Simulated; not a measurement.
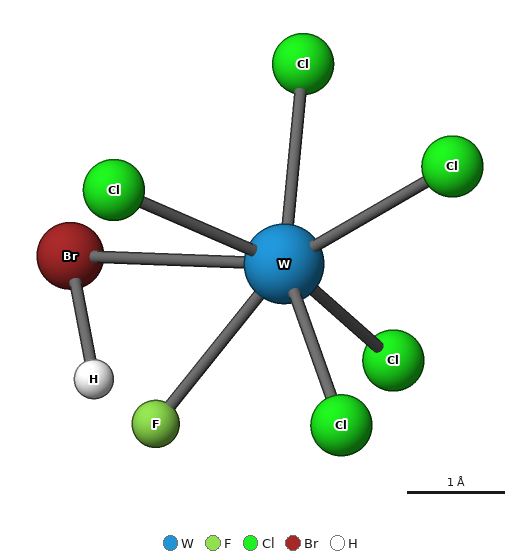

**Figure 1.** The starting structure (ball-and-stick view, seen at a tilt). Sticks mark near contacts. Bond lengths as drawn: Br–H 1.65 Å, Br–W 3.12 Å, Cl–W 2.29 to 2.34 Å and F–W 2.15 Å.

**Run report: WHBrCl$_{5}$F, molecular dynamics (part 1 of 4)**

The run: molecular dynamics of WHBrCl$_{5}$F. Method and program: RKS PBE/def2-SVP.

It belongs to a series of runs on one base structure; here: dynamics from the highest image of the converged band.

### The input
```yaml
crystal:
  periodic: [false, false, false]
  atoms:
    - { symbol: W, position_ang: [0.157608, 0.145096, -0.155621] }
    - { symbol: F, position_ang: [0.597854, -0.436144, 1.862422] }
    - { symbol: Cl, position_ang: [2.434278, -0.007808, -0.34665] }
    - { symbol: Cl, position_ang: [0.159555, 2.230267, -1.22707] }
    - { symbol: Cl, position_ang: [-1.888453, 0.62222, 0.757328] }
    - { symbol: Cl, position_ang: [-0.172854, -2.164646, 0.008944] }
    - { symbol: Cl, position_ang: [-0.429807, -0.423827, -2.343208] }
    - { symbol: Br, position_ang: [1.019155, 2.252697, 1.976889] }
    - { symbol: H, position_ang: [0.869761, 0.643843, 2.287066] }
basis:
  gaussian: { orbitals: def2-SVP }
hamiltonian:
  xc: pbe
md:
  timestep: 0.5
  n_steps: 200
  ensemble: nve
  temperature: 300.0
  initial_velocities: maxwell_boltzmann
  seed: 2041
```

Command:
```bash
dft run input.yaml --threads 4 --pin off --max-ram 5120MiB --backend cpu --events-out ev --progress --plain --runs-dir out
```

### The program's output
```
Engine: dft, x86_64-unknown-linux-gnu
Functional definition: PBE
  parameter kappa = 0.804
  parameter beta = 0.06672455060314922
  exchange = pbe_x(kappa = kappa, mu = beta*pi^2/3)
  correlation = pbe_c(beta = beta)
1833 factors; their error is unknown
mean field evaluation 1: about -137150.9835 eV, gradient 5.2e1 eV
mean field evaluation 2: about -136913.0194 eV, gradient 2.8e2 eV
mean field evaluation 4: about -137151.7134 eV, gradient 4.0e1 eV
mean field evaluation 8: about -137157.0936 eV, gradient 8.3e-1 eV
mean field evaluation 16: about -137156.9465 eV, gradient 2.3e-2 eV
mean field evaluation 32: about -137156.8404 eV, gradient 1.9e0 eV
mean field -137156.94648664 eV, -5040.4248150665 hartree, gradient 5.7e-5 eV, S^2 0.000000; 4 other end points of the search recorded, 0 dependent functions left out
the calculation of the forces begins
reference -137156.94655754 eV, -5040.4248176723 hartree; 72, 72 occupied and 101, 101 virtual orbitals, 1833 factors
md step     0: t =     0.00 fs  T =   300.0 K  F+E_penalty+E_count = -137156.94648664 eV  E_kin = 0.271446 eV  conserved = -137156.67504064 eV  (99 SCF iters)
these checks for a lower state are left out or cut short: starts, cluster_reference, orbital_swaps, neighbouring_geometries, increment
1833 factors; their error is unknown
mean field -137156.94605412 eV, -5040.4247991719 hartree, gradient 1.3e-5 eV, S^2 0.000000; 0 other end points of the search recorded, 0 dependent functions left out
the calculation of the forces begins
reference -137156.94612502 eV, -5040.4248017775 hartree; 72, 72 occupied and 101, 101 virtual orbitals, 1833 factors
md step     1: t =     0.50 fs  T =   299.5 K  F+E_penalty+E_count = -137156.94605412 eV  E_kin = 0.271013 eV  conserved = -137156.67504142 eV  (34 SCF iters)
[... from here on the SCF iterations and repeated set-up lines of each step are left out, up to the last step ...]
md step     2: t =     1.00 fs  T =   297.9 K  F+E_penalty+E_count = -137156.94462391 eV  E_kin = 0.269583 eV  conserved = -137156.67504134 eV  (34 SCF iters)
md step     3: t =     1.50 fs  T =   295.3 K  F+E_penalty+E_count = -137156.94220423 eV  E_kin = 0.267164 eV  conserved = -137156.67504008 eV  (34 SCF iters)
md step     4: t =     2.00 fs  T =   291.5 K  F+E_penalty+E_count = -137156.93882003 eV  E_kin = 0.263782 eV  conserved = -137156.67503773 eV  (34 SCF iters)
md step     5: t =     2.50 fs  T =   286.8 K  F+E_penalty+E_count = -137156.93451278 eV  E_kin = 0.259478 eV  conserved = -137156.67503444 eV  (34 SCF iters)
md step     6: t =     3.00 fs  T =   281.1 K  F+E_penalty+E_count = -137156.92933981 eV  E_kin = 0.254310 eV  conserved = -137156.67503011 eV  (33 SCF iters)
md step     7: t =     3.50 fs  T =   274.5 K  F+E_penalty+E_count = -137156.92337422 eV  E_kin = 0.248349 eV  conserved = -137156.67502493 eV  (33 SCF iters)
md step     8: t =     4.00 fs  T =   267.1 K  F+E_penalty+E_count = -137156.91670340 eV  E_kin = 0.241685 eV  conserved = -137156.67501890 eV  (34 SCF iters)
md step     9: t =     4.50 fs  T =   259.1 K  F+E_penalty+E_count = -137156.90942805 eV  E_kin = 0.234416 eV  conserved = -137156.67501223 eV  (34 SCF iters)
md step    10: t =     5.00 fs  T =   250.5 K  F+E_penalty+E_count = -137156.90165986 eV  E_kin = 0.226655 eV  conserved = -137156.67500476 eV  (34 SCF iters)
md step    11: t =     5.50 fs  T =   241.5 K  F+E_penalty+E_count = -137156.89352042 eV  E_kin = 0.218524 eV  conserved = -137156.67499691 eV  (34 SCF iters)
md step    12: t =     6.00 fs  T =   232.3 K  F+E_penalty+E_count = -137156.88513793 eV  E_kin = 0.210149 eV  conserved = -137156.67498882 eV  (33 SCF iters)
md step    13: t =     6.50 fs  T =   222.9 K  F+E_penalty+E_count = -137156.87664462 eV  E_kin = 0.201664 eV  conserved = -137156.67498056 eV  (34 SCF iters)
md step    14: t =     7.00 fs  T =   213.5 K  F+E_penalty+E_count = -137156.86817412 eV  E_kin = 0.193202 eV  conserved = -137156.67497238 eV  (35 SCF iters)
md step    15: t =     7.50 fs  T =   204.3 K  F+E_penalty+E_count = -137156.85985779 eV  E_kin = 0.184893 eV  conserved = -137156.67496436 eV  (35 SCF iters)
md step    16: t =     8.00 fs  T =   195.5 K  F+E_penalty+E_count = -137156.85182215 eV  E_kin = 0.176865 eV  conserved = -137156.67495711 eV  (35 SCF iters)
md step    17: t =     8.50 fs  T =   187.0 K  F+E_penalty+E_count = -137156.84418425 eV  E_kin = 0.169234 eV  conserved = -137156.67495059 eV  (34 SCF iters)
md step    18: t =     9.00 fs  T =   179.2 K  F+E_penalty+E_count = -137156.83704937 eV  E_kin = 0.162104 eV  conserved = -137156.67494497 eV  (35 SCF iters)
md step    19: t =     9.50 fs  T =   171.9 K  F+E_penalty+E_count = -137156.83050774 eV  E_kin = 0.155567 eV  conserved = -137156.67494036 eV  (35 SCF iters)
md step    20: t =    10.00 fs  T =   165.4 K  F+E_penalty+E_count = -137156.82463225 eV  E_kin = 0.149695 eV  conserved = -137156.67493705 eV  (35 SCF iters)
md step    21: t =    10.50 fs  T =   159.7 K  F+E_penalty+E_count = -137156.81947613 eV  E_kin = 0.144541 eV  conserved = -137156.67493525 eV  (35 SCF iters)
md step    22: t =    11.00 fs  T =   154.9 K  F+E_penalty+E_count = -137156.81507119 eV  E_kin = 0.140137 eV  conserved = -137156.67493466 eV  (35 SCF iters)
md step    23: t =    11.50 fs  T =   150.9 K  F+E_penalty+E_count = -137156.81142802 eV  E_kin = 0.136493 eV  conserved = -137156.67493533 eV  (35 SCF iters)
md step    24: t =    12.00 fs  T =   147.7 K  F+E_penalty+E_count = -137156.80853563 eV  E_kin = 0.133598 eV  conserved = -137156.67493729 eV  (34 SCF iters)
md step    25: t =    12.50 fs  T =   145.2 K  F+E_penalty+E_count = -137156.80636248 eV  E_kin = 0.131422 eV  conserved = -137156.67494067 eV  (34 SCF iters)
md step    26: t =    13.00 fs  T =   143.6 K  F+E_penalty+E_count = -137156.80485727 eV  E_kin = 0.129912 eV  conserved = -137156.67494495 eV  (35 SCF iters)
md step    27: t =    13.50 fs  T =   142.6 K  F+E_penalty+E_count = -137156.80395227 eV  E_kin = 0.129002 eV  conserved = -137156.67495009 eV  (34 SCF iters)
md step    28: t =    14.00 fs  T =   142.1 K  F+E_penalty+E_count = -137156.80356558 eV  E_kin = 0.128610 eV  conserved = -137156.67495595 eV  (34 SCF iters)
md step    29: t =    14.50 fs  T =   142.2 K  F+E_penalty+E_count = -137156.80360442 eV  E_kin = 0.128642 eV  conserved = -137156.67496227 eV  (34 SCF iters)
md step    30: t =    15.00 fs  T =   142.6 K  F+E_penalty+E_count = -137156.80396880 eV  E_kin = 0.129000 eV  conserved = -137156.67496863 eV  (34 SCF iters)
md step    31: t =    15.50 fs  T =   143.2 K  F+E_penalty+E_count = -137156.80455608 eV  E_kin = 0.129581 eV  conserved = -137156.67497510 eV  (35 SCF iters)
md step    32: t =    16.00 fs  T =   144.0 K  F+E_penalty+E_count = -137156.80526400 eV  E_kin = 0.130283 eV  conserved = -137156.67498121 eV  (35 SCF iters)
md step    33: t =    16.50 fs  T =   144.8 K  F+E_penalty+E_count = -137156.80599538 eV  E_kin = 0.131009 eV  conserved = -137156.67498671 eV  (34 SCF iters)
md step    34: t =    17.00 fs  T =   145.5 K  F+E_penalty+E_count = -137156.80666154 eV  E_kin = 0.131670 eV  conserved = -137156.67499128 eV  (34 SCF iters)
md step    35: t =    17.50 fs  T =   146.1 K  F+E_penalty+E_count = -137156.80718599 eV  E_kin = 0.132191 eV  conserved = -137156.67499505 eV  (35 SCF iters)
md step    36: t =    18.00 fs  T =   146.4 K  F+E_penalty+E_count = -137156.80750610 eV  E_kin = 0.132508 eV  conserved = -137156.67499775 eV  (35 SCF iters)
md step    37: t =    18.50 fs  T =   146.5 K  F+E_penalty+E_count = -137156.80757517 eV  E_kin = 0.132576 eV  conserved = -137156.67499932 eV  (34 SCF iters)
md step    38: t =    19.00 fs  T =   146.3 K  F+E_penalty+E_count = -137156.80736272 eV  E_kin = 0.132363 eV  conserved = -137156.67499984 eV  (34 SCF iters)
md step    39: t =    19.50 fs  T =   145.7 K  F+E_penalty+E_count = -137156.80685382 eV  E_kin = 0.131854 eV  conserved = -137156.67499964 eV  (35 SCF iters)
md step    40: t =    20.00 fs  T =   144.8 K  F+E_penalty+E_count = -137156.80604630 eV  E_kin = 0.131048 eV  conserved = -137156.67499876 eV  (34 SCF iters)
md step    41: t =    20.50 fs  T =   143.6 K  F+E_penalty+E_count = -137156.80494830 eV  E_kin = 0.129951 eV  conserved = -137156.67499765 eV  (34 SCF iters)
md step    42: t =    21.00 fs  T =   142.1 K  F+E_penalty+E_count = -137156.80357346 eV  E_kin = 0.128577 eV  conserved = -137156.67499631 eV  (33 SCF iters)
md step    43: t =    21.50 fs  T =   140.3 K  F+E_penalty+E_count = -137156.80193733 eV  E_kin = 0.126942 eV  conserved = -137156.67499505 eV  (33 SCF iters)
md step    44: t =    22.00 fs  T =   138.2 K  F+E_penalty+E_count = -137156.80005311 eV  E_kin = 0.125059 eV  conserved = -137156.67499394 eV  (33 SCF iters)
md step    45: t =    22.50 fs  T =   135.9 K  F+E_penalty+E_count = -137156.79792955 eV  E_kin = 0.122936 eV  conserved = -137156.67499365 eV  (33 SCF iters)
md step    46: t =    23.00 fs  T =   133.3 K  F+E_penalty+E_count = -137156.79556812 eV  E_kin = 0.120574 eV  conserved = -137156.67499392 eV  (33 SCF iters)
md step    47: t =    23.50 fs  T =   130.4 K  F+E_penalty+E_count = -137156.79296434 eV  E_kin = 0.117970 eV  conserved = -137156.67499445 eV  (33 SCF iters)
md step    48: t =    24.00 fs  T =   127.2 K  F+E_penalty+E_count = -137156.79011034 eV  E_kin = 0.115115 eV  conserved = -137156.67499513 eV  (34 SCF iters)
md step    49: t =    24.50 fs  T =   123.8 K  F+E_penalty+E_count = -137156.78699836 eV  E_kin = 0.112003 eV  conserved = -137156.67499554 eV  (34 SCF iters)
md step    50: t =    25.00 fs  T =   120.1 K  F+E_penalty+E_count = -137156.78362610 eV  E_kin = 0.108631 eV  conserved = -137156.67499531 eV  (35 SCF iters)
md step    51: t =    25.50 fs  T =   116.1 K  F+E_penalty+E_count = -137156.78000259 eV  E_kin = 0.105008 eV  conserved = -137156.67499451 eV  (35 SCF iters)
md step    52: t =    26.00 fs  T =   111.8 K  F+E_penalty+E_count = -137156.77615167 eV  E_kin = 0.101160 eV  conserved = -137156.67499205 eV  (35 SCF iters)
md step    53: t =    26.50 fs  T =   107.3 K  F+E_penalty+E_count = -137156.77211837 eV  E_kin = 0.097130 eV  conserved = -137156.67498813 eV  (35 SCF iters)
md step    54: t =    27.00 fs  T =   102.8 K  F+E_penalty+E_count = -137156.76796957 eV  E_kin = 0.092987 eV  conserved = -137156.67498282 eV  (35 SCF iters)
md step    55: t =    27.50 fs  T =    98.2 K  F+E_penalty+E_count = -137156.76379432 eV  E_kin = 0.088818 eV  conserved = -137156.67497623 eV  (65 SCF iters)
md step    56: t =    28.00 fs  T =    93.6 K  F+E_penalty+E_count = -137156.75970156 eV  E_kin = 0.084733 eV  conserved = -137156.67496860 eV  (34 SCF iters)
md step    57: t =    28.50 fs  T =    89.4 K  F+E_penalty+E_count = -137156.75581592 eV  E_kin = 0.080856 eV  conserved = -137156.67496032 eV  (35 SCF iters)
md step    58: t =    29.00 fs  T =    85.5 K  F+E_penalty+E_count = -137156.75227141 eV  E_kin = 0.077320 eV  conserved = -137156.67495188 eV  (35 SCF iters)
md step    59: t =    29.50 fs  T =    82.1 K  F+E_penalty+E_count = -137156.74920406 eV  E_kin = 0.074260 eV  conserved = -137156.67494377 eV  (35 SCF iters)
md step    60: t =    30.00 fs  T =    79.4 K  F+E_penalty+E_count = -137156.74674401 eV  E_kin = 0.071808 eV  conserved = -137156.67493650 eV  (35 SCF iters)
md step    61: t =    30.50 fs  T =    77.4 K  F+E_penalty+E_count = -137156.74500746 eV  E_kin = 0.070077 eV  conserved = -137156.67493052 eV  (34 SCF iters)
md step    62: t =    31.00 fs  T =    76.4 K  F+E_penalty+E_count = -137156.74408950 eV  E_kin = 0.069163 eV  conserved = -137156.67492628 eV  (34 SCF iters)
md step    63: t =    31.50 fs  T =    76.4 K  F+E_penalty+E_count = -137156.74405788 eV  E_kin = 0.069134 eV  conserved = -137156.67492407 eV  (34 SCF iters)
md step    64: t =    32.00 fs  T =    77.4 K  F+E_penalty+E_count = -137156.74494840 eV  E_kin = 0.070024 eV  conserved = -137156.67492395 eV  (34 SCF iters)
md step    65: t =    32.50 fs  T =    79.4 K  F+E_penalty+E_count = -137156.74676276 eV  E_kin = 0.071837 eV  conserved = -137156.67492606 eV  (34 SCF iters)
md step    66: t =    33.00 fs  T =    82.4 K  F+E_penalty+E_count = -137156.74946777 eV  E_kin = 0.074538 eV  conserved = -137156.67493022 eV  (35 SCF iters)
md step    67: t =    33.50 fs  T =    86.3 K  F+E_penalty+E_count = -137156.75299758 eV  E_kin = 0.078061 eV  conserved = -137156.67493631 eV  (35 SCF iters)
md step    68: t =    34.00 fs  T =    91.0 K  F+E_penalty+E_count = -137156.75725712 eV  E_kin = 0.082313 eV  conserved = -137156.67494370 eV  (35 SCF iters)
md step    69: t =    34.50 fs  T =    96.3 K  F+E_penalty+E_count = -137156.76212894 eV  E_kin = 0.087177 eV  conserved = -137156.67495201 eV  (34 SCF iters)
md step    70: t =    35.00 fs  T =   102.3 K  F+E_penalty+E_count = -137156.76748041 eV  E_kin = 0.092520 eV  conserved = -137156.67496073 eV  (34 SCF iters)
md step    71: t =    35.50 fs  T =   108.5 K  F+E_penalty+E_count = -137156.77317248 eV  E_kin = 0.098203 eV  conserved = -137156.67496922 eV  (34 SCF iters)
md step    72: t =    36.00 fs  T =   115.0 K  F+E_penalty+E_count = -137156.77906922 eV  E_kin = 0.104092 eV  conserved = -137156.67497714 eV  (34 SCF iters)
md step    73: t =    36.50 fs  T =   121.6 K  F+E_penalty+E_count = -137156.78504588 eV  E_kin = 0.110062 eV  conserved = -137156.67498364 eV  (34 SCF iters)
md step    74: t =    37.00 fs  T =   128.2 K  F+E_penalty+E_count = -137156.79099742 eV  E_kin = 0.116009 eV  conserved = -137156.67498831 eV  (34 SCF iters)
md step    75: t =    37.50 fs  T =   134.7 K  F+E_penalty+E_count = -137156.79684432 eV  E_kin = 0.121853 eV  conserved = -137156.67499140 eV  (34 SCF iters)
md step    76: t =    38.00 fs  T =   141.0 K  F+E_penalty+E_count = -137156.80253426 eV  E_kin = 0.127542 eV  conserved = -137156.67499272 eV  (34 SCF iters)
md step    77: t =    38.50 fs  T =   147.0 K  F+E_penalty+E_count = -137156.80804255 eV  E_kin = 0.133050 eV  conserved = -137156.67499253 eV  (34 SCF iters)
md step    78: t =    39.00 fs  T =   152.9 K  F+E_penalty+E_count = -137156.81336817 eV  E_kin = 0.138377 eV  conserved = -137156.67499126 eV  (33 SCF iters)
md step    79: t =    39.50 fs  T =   158.6 K  F+E_penalty+E_count = -137156.81852705 eV  E_kin = 0.143538 eV  conserved = -137156.67498954 eV  (34 SCF iters)
md step    80: t =    40.00 fs  T =   164.2 K  F+E_penalty+E_count = -137156.82354305 eV  E_kin = 0.148555 eV  conserved = -137156.67498801 eV  (34 SCF iters)
md step    81: t =    40.50 fs  T =   169.6 K  F+E_penalty+E_count = -137156.82843812 eV  E_kin = 0.153451 eV  conserved = -137156.67498731 eV  (33 SCF iters)
md step    82: t =    41.00 fs  T =   174.9 K  F+E_penalty+E_count = -137156.83322274 eV  E_kin = 0.158235 eV  conserved = -137156.67498789 eV  (33 SCF iters)
md step    83: t =    41.50 fs  T =   180.0 K  F+E_penalty+E_count = -137156.83788839 eV  E_kin = 0.162898 eV  conserved = -137156.67499014 eV  (33 SCF iters)
md step    84: t =    42.00 fs  T =   185.0 K  F+E_penalty+E_count = -137156.84240243 eV  E_kin = 0.167408 eV  conserved = -137156.67499409 eV  (33 SCF iters)
md step    85: t =    42.50 fs  T =   189.8 K  F+E_penalty+E_count = -137156.84670710 eV  E_kin = 0.171708 eV  conserved = -137156.67499958 eV  (34 SCF iters)
md step    86: t =    43.00 fs  T =   194.2 K  F+E_penalty+E_count = -137156.85072230 eV  E_kin = 0.175716 eV  conserved = -137156.67500678 eV  (33 SCF iters)
md step    87: t =    43.50 fs  T =   198.2 K  F+E_penalty+E_count = -137156.85434930 eV  E_kin = 0.179335 eV  conserved = -137156.67501402 eV  (34 SCF iters)
md step    88: t =    44.00 fs  T =   201.7 K  F+E_penalty+E_count = -137156.85748223 eV  E_kin = 0.182461 eV  conserved = -137156.67502120 eV  (34 SCF iters)
md step    89: t =    44.50 fs  T =   204.4 K  F+E_penalty+E_count = -137156.86001553 eV  E_kin = 0.184988 eV  conserved = -137156.67502742 eV  (34 SCF iters)
md step    90: t =    45.00 fs  T =   206.5 K  F+E_penalty+E_count = -137156.86185555 eV  E_kin = 0.186823 eV  conserved = -137156.67503258 eV  (34 SCF iters)
md step    91: t =    45.50 fs  T =   207.7 K  F+E_penalty+E_count = -137156.86292731 eV  E_kin = 0.187892 eV  conserved = -137156.67503489 eV  (33 SCF iters)
md step    92: t =    46.00 fs  T =   207.9 K  F+E_penalty+E_count = -137156.86318725 eV  E_kin = 0.188151 eV  conserved = -137156.67503580 eV  (34 SCF iters)
md step    93: t =    46.50 fs  T =   207.3 K  F+E_penalty+E_count = -137156.86262312 eV  E_kin = 0.187588 eV  conserved = -137156.67503492 eV  (34 SCF iters)
md step    94: t =    47.00 fs  T =   205.8 K  F+E_penalty+E_count = -137156.86125649 eV  E_kin = 0.186225 eV  conserved = -137156.67503109 eV  (112 SCF iters)
md step    95: t =    47.50 fs  T =   203.5 K  F+E_penalty+E_count = -137156.85914442 eV  E_kin = 0.184119 eV  conserved = -137156.67502566 eV  (33 SCF iters)
md step    96: t =    48.00 fs  T =   200.4 K  F+E_penalty+E_count = -137156.85637064 eV  E_kin = 0.181352 eV  conserved = -137156.67501892 eV  (33 SCF iters)
md step    97: t =    48.50 fs  T =   196.8 K  F+E_penalty+E_count = -137156.85303915 eV  E_kin = 0.178028 eV  conserved = -137156.67501152 eV  (34 SCF iters)
md step    98: t =    49.00 fs  T =   192.6 K  F+E_penalty+E_count = -137156.84926444 eV  E_kin = 0.174260 eV  conserved = -137156.67500421 eV  (33 SCF iters)
md step    99: t =    49.50 fs  T =   188.1 K  F+E_penalty+E_count = -137156.84516138 eV  E_kin = 0.170164 eV  conserved = -137156.67499734 eV  (35 SCF iters)
md step   100: t =    50.00 fs  T =   183.3 K  F+E_penalty+E_count = -137156.84083758 eV  E_kin = 0.165846 eV  conserved = -137156.67499139 eV  (35 SCF iters)
md step   101: t =    50.50 fs  T =   178.4 K  F+E_penalty+E_count = -137156.83638787 eV  E_kin = 0.161401 eV  conserved = -137156.67498659 eV  (35 SCF iters)
md step   102: t =    51.00 fs  T =   173.4 K  F+E_penalty+E_count = -137156.83189235 eV  E_kin = 0.156910 eV  conserved = -137156.67498247 eV  (35 SCF iters)
md step   103: t =    51.50 fs  T =   168.5 K  F+E_penalty+E_count = -137156.82741970 eV  E_kin = 0.152441 eV  conserved = -137156.67497882 eV  (35 SCF iters)
md step   104: t =    52.00 fs  T =   163.6 K  F+E_penalty+E_count = -137156.82303164 eV  E_kin = 0.148056 eV  conserved = -137156.67497522 eV  (35 SCF iters)
md step   105: t =    52.50 fs  T =   158.9 K  F+E_penalty+E_count = -137156.81878964 eV  E_kin = 0.143818 eV  conserved = -137156.67497137 eV  (35 SCF iters)
```

Cost: the PBE/def2-SVP dynamics run behind this (9 atoms in its input) took 4.6 min of wall time on 4 threads of AMD EPYC 9R45 (Zen 5), with a peak memory of 0.37 GiB. The host was shared with other jobs. The program was a development build.
